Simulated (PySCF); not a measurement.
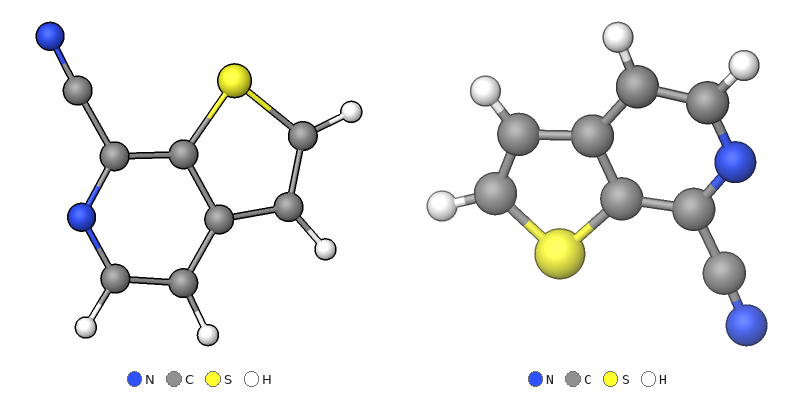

The same structure drawn twice, from different directions.

Which formula does it have?

Answer. C₈H₄N₂S, 15 atoms: 8 carbon, 4 hydrogen, 2 nitrogen and 1 sulfur.

Which point group does it belong to?

Answer. Cs.

More results for the same structure follow; atom numbers are the same in all pictures, views and colours differ. Computed geometry: PBE0-D3(BJ)/def2-SVP optimisation. No frequency run is at hand to confirm it as a minimum.

## Polarisability

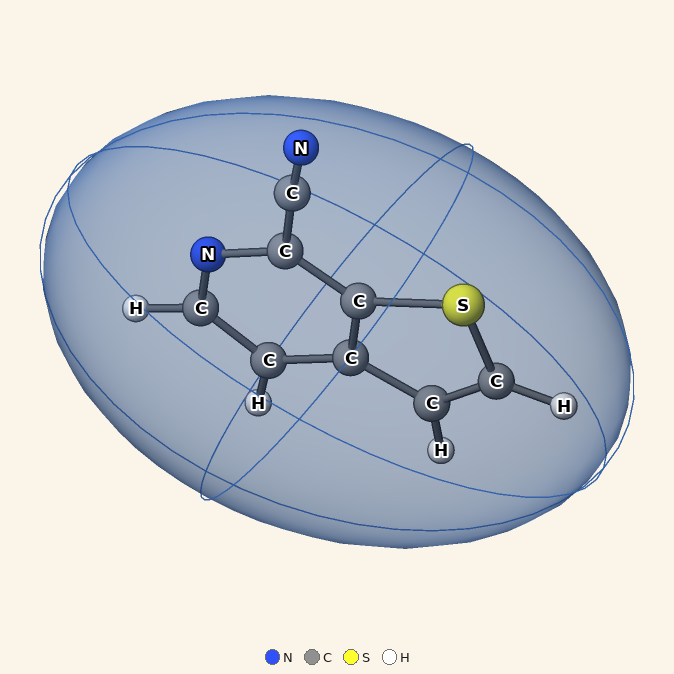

The ellipsoid shows the static dipole polarisability: its half-axes are proportional to the principal values. No frequency run is at hand to confirm it as a minimum. Level of theory: PBE0/def2-SVPD in cyclohexane (IEF-PCM) (PySCF 2.14.0).

How large and how anisotropic is the polarisability?

Answer. Principal values 72.1, 170.7, 176.2 bohr³; mean 139.7 bohr³ (20.70 Å³); anisotropy 101.5 bohr³, so the longest axis is 2.44 times the shortest.

## Excitation

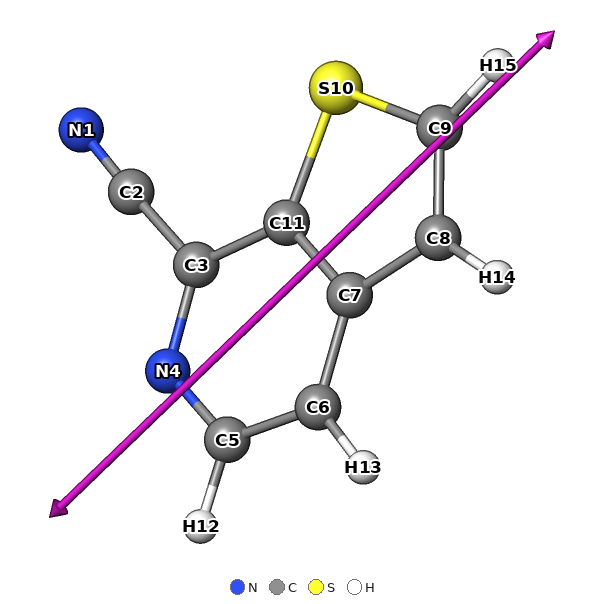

The double arrow shows the direction of the transition dipole to excited singlet state 4 (its length means nothing). No frequency run is at hand to confirm it as a minimum. Properties computed with TDDFT PBE0/def2-SVPD, vertical, IEF-PCM chloroform (non-equilibrium linear response), core orbitals frozen in the response (PySCF 2.14.0).

How is the transition polarised?

Answer. In the molecular plane, at 54° to the long direction N1···C8.

Give its energy, strength and character.

Answer. 5.31 eV (233 nm), oscillator strength 0.55, mainly HOMO → LUMO+1 (weight 0.56); transition dipole 5.23 D.

## NMR shielding

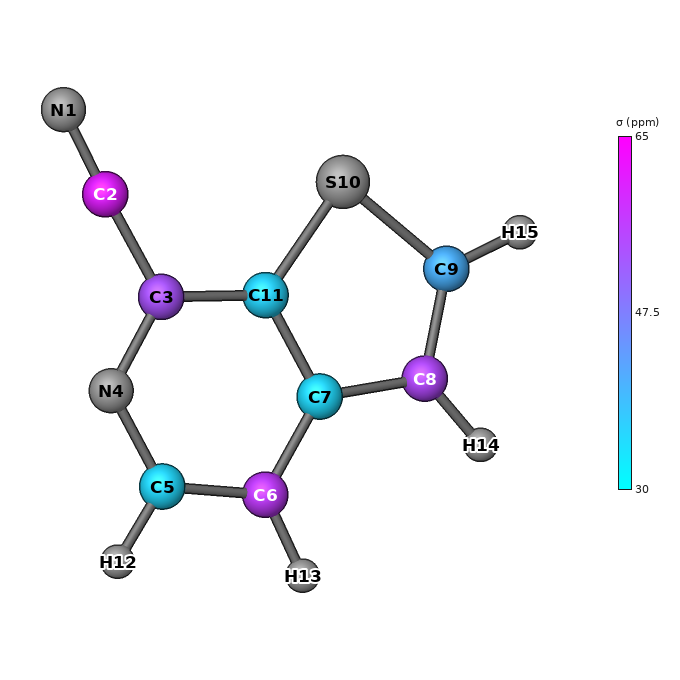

Atoms are coloured by their isotropic NMR shieldings (C only, the others grey). No frequency run is at hand to confirm it as a minimum. Level of theory: GIAO PBE0/pcSseg-1 NMR shielding, non-relativistic, IEF-PCM chloroform (PySCF 2.14.0).

List the isotropic NMR shieldings of the C atoms.

```
atom  σ (ppm)
  C2     60.8
  C3     53.5
  C5     35.0
  C6     56.8
  C7     34.9
  C8     54.8
  C9     40.4
 C11     35.6
```

Wall-clock times with 15 atoms in the input: PBE0/pcSseg-1 NMR shielding, 1.7 min; TDDFT PBE0/def2-SVPD (2 runs), 2.2 to 2.4 min each; PBE0-D3(BJ)/def2-SVP geometry optimisation, 3.3 min. They ran on one thread (processor not recorded). Each time covers all that its run computed.
